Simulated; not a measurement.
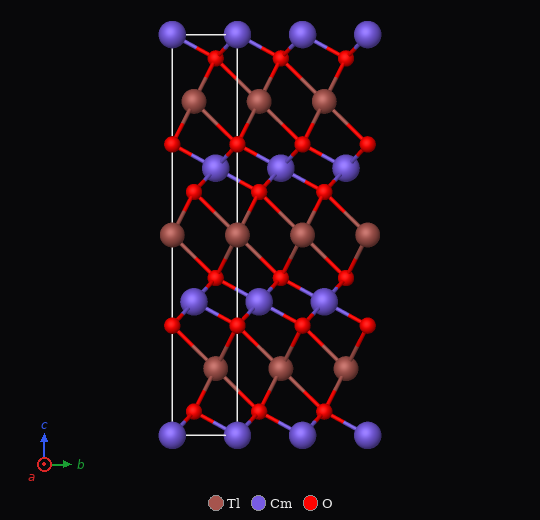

Projection along an edge of the hexagonal mesh, stacking direction c upwards. Every atom sits on one of the three columns of the mesh; call them A, B, C in the order in which they first turn up. The sequence starts with the first layer at or above the cell's origin.

The compound is CmTlO₂ (space group R-3m, No. 166), taken as the geometry relaxed at fixed volume with the program, DFT PBEsol, scalar-relativistic, plane waves, PAW; the starting structure was generated, so it need not be a known form of this composition.

> Give the sequence of layers in one repeat, with element and column.

Cm(A) – O(B) – Tl(C) – O(A) – Cm(B) – O(C) – Tl(A) – O(B) – Cm(C) – O(A) – Tl(B) – O(C) (twelve layers in 19.04 Å).

> How are the O layers alone stacked?

O layers alone: BACBAC, the cubic type.

> Which positions between or in the O layers do the other atoms fill?

Tl: three octahedral sites; Cm: three octahedral sites in each hexagonal cell.

Run time: a run of the PBEsol fixed-volume relaxation behind this (4 atoms in its input) needed 6.1 s (wall time) on 4 threads (processor not recorded). The program was a development build.
